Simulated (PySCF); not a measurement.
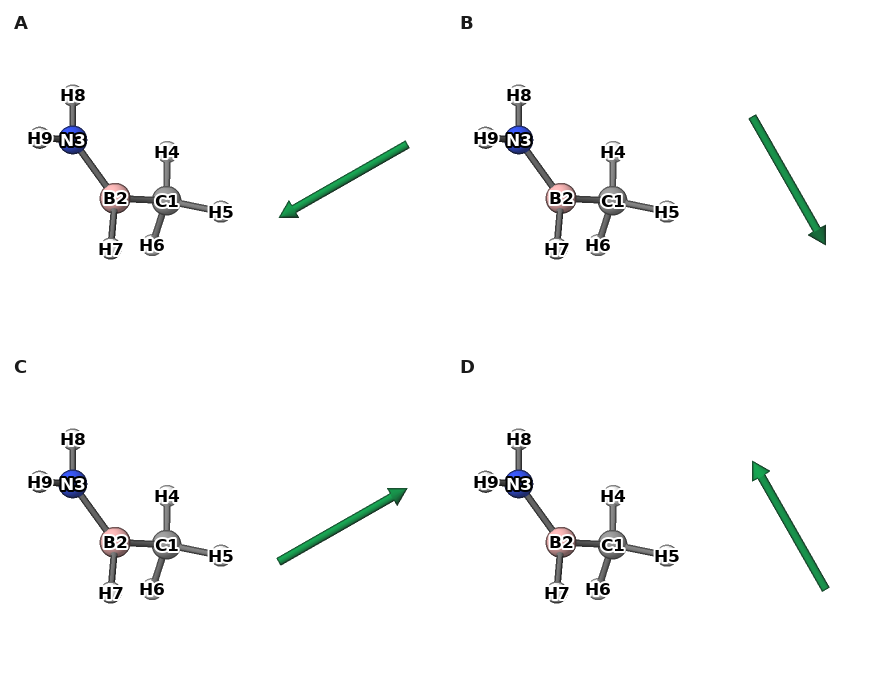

The same molecule four times, each with an arrow. The computed structure is the end point of a PBE0-D3(BJ)/def2-SVP optimisation. No frequency run is at hand to confirm it as a minimum. Method: ωB97X-D/pcSseg-2, gas phase (PySCF 2.14.0).

Question: Which arrow points along the dipole moment, from the negative to the positive end?

Answer: D. The dipole moment is 1.54 D; it points from the side of H5, H6 to the side of H8 (the outermost atoms at the two ends).

The wB97X-D/pcSseg-2 NMR shielding run behind this (9 atoms in its input) needed 9.7 s of wall time on one thread (processor not recorded).
